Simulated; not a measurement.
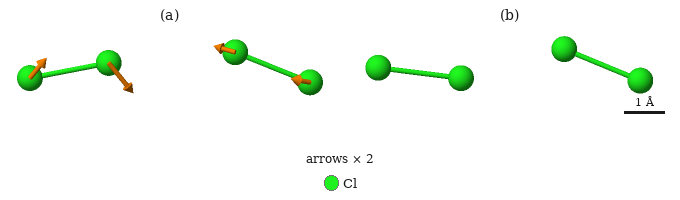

The structure of Cl4 (coarse preliminary run) before (left) and after (right) a relaxation, at one scale. The orange arrows give the displacements, 2 times their true length.

Style: ball-and-stick. Shown face on.

Method: RKS PBE-D4/def2-SVP.

The input:
```yaml
crystal:
  periodic: [false, false, false]
  atoms:
    - {symbol: Cl, position_ang: [-0.030400, 0.401100, -1.635800]}
    - {symbol: Cl, position_ang: [0.030400, -0.401100, -3.483900]}
    - {symbol: Cl, position_ang: [-0.241400, -0.135500, 3.528900]}
    - {symbol: Cl, position_ang: [0.241400, 0.135500, 1.590800]}
basis:
  gaussian: {orbitals: def2-SVP}
hamiltonian: {xc: pbe, dispersion: d4}
relax: {f_tol: 0.03, max_steps: 250}
```

Run as
```bash
dft run in.yaml --threads 4 --pin off --events-out ev --progress --plain --max-ram 9574MiB
```

Q: Describe what moved and what it gained.

A: The energy falls by 12.8 kJ/mol in 6 accepted moves (8 points after the start). Largest force component: 0.72 eV/Å at the start, 0.011 eV/Å at the end. The line search rejected the trial steps at points 5, 7 of the run, counted from 0. Cl4 moves most after the best rigid fit: 0.51 Å. Near-neighbour distances that change, for instance: Cl1–Cl4 3.249 → 2.756 Å, Cl3–Cl4 2.016 → 2.085 Å, Cl1–Cl2 2.016 → 2.072 Å.

Limits of the set-up: the start holds two separate molecules, 3.2 Å apart at their closest, whose relative position is a soft coordinate.

Run time: the run behind this (4 atoms in its input) took 4 s on 4 threads of Arm Neoverse V2. The host was shared with other jobs. The program was a development build.
